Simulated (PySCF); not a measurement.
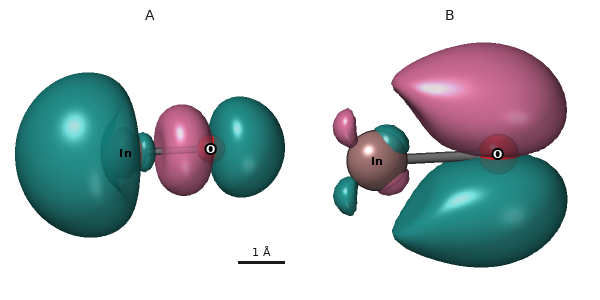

*InO (charge −1). Two frontier orbitals, each drawn at the value that holds 80 % of its norm (teal and pink are the two phases), in no order; of a degenerate pair one member is drawn.*

Core potentials replace the inner electrons of In.

All numbers below come from PBE0/def2-TZVPPD, non-relativistic Hamiltonian with scalar-relativistic core potentials where named, at a bond length of 1.919 Å in PySCF 2.14.0.

Label each orbital by symmetry, say whether it is occupied, and order them by energy.

Answer. Orbital B: π, occupied, −1.00 eV; mainly on O (85 %).
Orbital A: σ, occupied, −0.50 eV; shared between the atoms (In 55 %, O 45 %).
